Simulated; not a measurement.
System: the uranium ion U⁶⁴⁺, configuration [Ar] 3d10. Method: non-relativistic Kohn-Sham, TPSS, spin-polarised, spherical densities, point nucleus; computed with the in-house radial solver.

```
Z 92
configuration [Ar] 3d10
relativity non-relativistic
functional tpss,tpss
spin polarised
nucleus point
```

Wanted: the radial probability densities P² of 2p, 3s and 3d.

2p: outer maximum at 0.0456 bohr, ⟨r⟩ = 0.0578 bohr, 0 nodes, eigenvalue −20.78 keV; 3d: outer maximum at 0.114 bohr, ⟨r⟩ = 0.136 bohr, 0 nodes, eigenvalue −7336 eV; 3s: outer maximum at 0.157 bohr, ⟨r⟩ = 0.167 bohr, 2 nodes, eigenvalue −8056 eV.

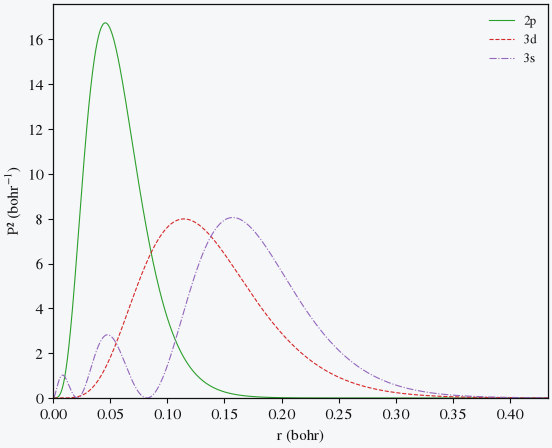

Time and hardware: the run behind this took 0.1 s (wall time) on one thread (processor not recorded).
